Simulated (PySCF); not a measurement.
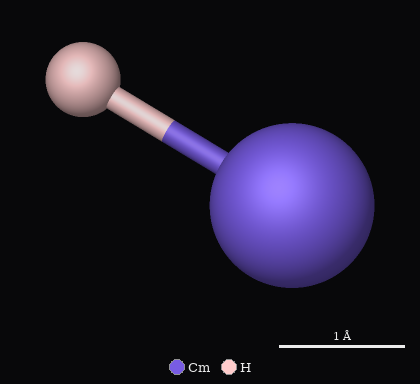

A diatomic species, drawn at its CCSD(T)/ANO-RCC-VDZP (ROHF) bond length. The species is neutral and a spin octet. Singly occupied orbitals: π↑↑ δ↑↑ φ↑↑ σ↑. Program: PySCF 2.14.0; spin-free X2C-1e, Gaussian nucleus.

Give the equilibrium distance, the harmonic wavenumber and the dissociation energy to ground-configuration atoms with CCSD(T)/ANO-RCC-VDZP (ROHF); CCSD/ANO-RCC-VDZP (ROHF); HF/ANO-RCC-VDZP (ROHF); HSE06/ANO-RCC-VDZP (UKS); SCS-MP2/ANO-RCC-VDZP (ROHF).

The species is CmH.

```
                      level  r_e (Å)  ω_e (cm⁻¹)  D_e (eV)
CCSD(T)/ANO-RCC-VDZP (ROHF)    1.979        1480      2.81
   CCSD/ANO-RCC-VDZP (ROHF)    1.982        1481      2.76
     HF/ANO-RCC-VDZP (ROHF)    2.048        1418      1.75
   HSE06/ANO-RCC-VDZP (UKS)    1.975        1463      2.72
SCS-MP2/ANO-RCC-VDZP (ROHF)    1.971        1502      2.72
```
